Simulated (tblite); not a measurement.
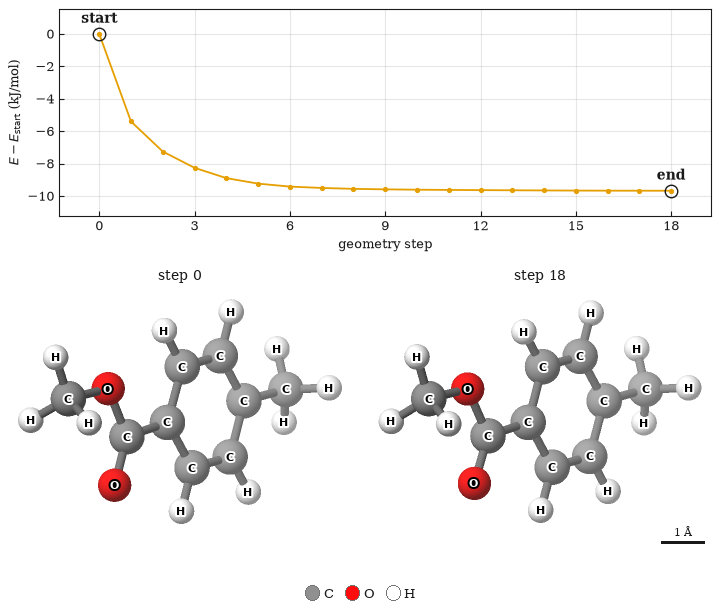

First and last geometry of a relaxation of C9H10O2, with the history of the run. The picture is a ball-and-stick view, seen from a free direction.

Computed with GFN2-xTB geometry optimisation, gas phase (tblite 0.8.0). 

### Read the history and describe the run.

It converged. Over 18 geometry steps the energy falls by 9.68 kJ/mol. An H atom moves most after the best rigid fit: 0.049 Å. Largest moves by element: H 0.049 Å, O 0.043 Å, C 0.035 Å. Among the contacts that change: C–O 1.442 → 1.418 Å, C–C 1.499 → 1.479 Å, C–C 1.400 → 1.381 Å, C–H 1.095 → 1.079 Å. Among the angles between lasting bonds that change: O–C–O 126.7° → 122.8°, H–C–H 112.0° → 108.7°, O–C–C 110.1° → 112.6°.

Run time: the GFN2-xTB geometry optimisation behind this (21 atoms in its input) took 0.11 s of wall time on 2 threads of Intel Xeon 6975P-C, with a peak memory of 0.18 GiB. The host was shared, so the time is rough.
